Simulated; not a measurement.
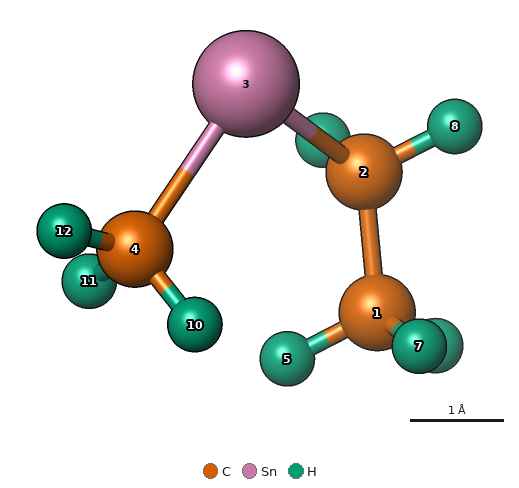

Figure 1. The input geometry (ball-and-stick view, seen at a tilt; atoms are numbered from 1 in the order of the input). Sticks mark near contacts. Bond lengths as drawn: C–C 1.52 Å, C–H 1.09 to 1.10 Å and C–Sn 2.19 to 2.20 Å.

Single-point calculation, with input and output: C$_{3}$H$_{8}$Sn

The run: single-point calculation of C$_{3}$H$_{8}$Sn, multiplicity 2. Method and program: UKS CAM-B3LYP-d3bj/def2-TZVPP.

The geometry comes from this level: PBE0-D4/def2-TZVP.

Input file
```yaml
crystal:
  periodic: [false, false, false]
  atoms:
    - {symbol: C, position_ang: [-0.766840, 1.169466, 0.270542]}
    - {symbol: C, position_ang: [-0.533574, 0.067604, 1.291094]}
    - {symbol: Sn, position_ang: [1.064830, -1.403375, 0.919432]}
    - {symbol: C, position_ang: [1.147537, -1.100523, -1.247262]}
    - {symbol: H, position_ang: [-0.987444, 0.764471, -0.719916]}
    - {symbol: H, position_ang: [-1.604588, 1.818204, 0.549382]}
    - {symbol: H, position_ang: [0.110758, 1.813476, 0.161562]}
    - {symbol: H, position_ang: [-0.359958, 0.480919, 2.290486]}
    - {symbol: H, position_ang: [-1.433780, -0.556724, 1.397600]}
    - {symbol: H, position_ang: [1.387813, -0.056580, -1.471957]}
    - {symbol: H, position_ang: [0.164993, -1.305931, -1.685424]}
    - {symbol: H, position_ang: [1.887155, -1.746007, -1.721540]}
basis:
  gaussian: {orbitals: def2-TZVPP, point_charges: [{charge: 2.00, position_ang: [6.020, -0.683, -0.404]}]}
magnetization: {spin_polarized: true, initial_magnetization: 1}
hamiltonian: {xc: {name: CAM-B3LYP}, dispersion: d3bj}
accuracy: high
output: {forces: true}
```

Launched with:
```bash
dft run in.yaml --threads 4 --pin off --events-out ev --progress --plain --max-ram 10444MiB
```

Output
```
Error: a molecule whose nuclei and cores have a total charge of 48 cannot have a net charge of 0 together with 1 unpaired electrons
```

What the run reported

- outcome: refused by the program
- hardware: 4 threads of Arm Neoverse V2, 23 GiB of memory available, shared host

What went wrong

This input holds a deliberate fault: the charge and multiplicity don't fit the number of electrons. The program refused the input: “a molecule whose nuclei and cores have a total charge of 48 cannot have a net charge of 0 together with 1 unpaired electrons”

Cost: the run behind this (12 atoms in its input) lasted 0.05 s of wall time on 4 threads of Arm Neoverse V2. The machine was shared, so the time is rough. The program was a development build.
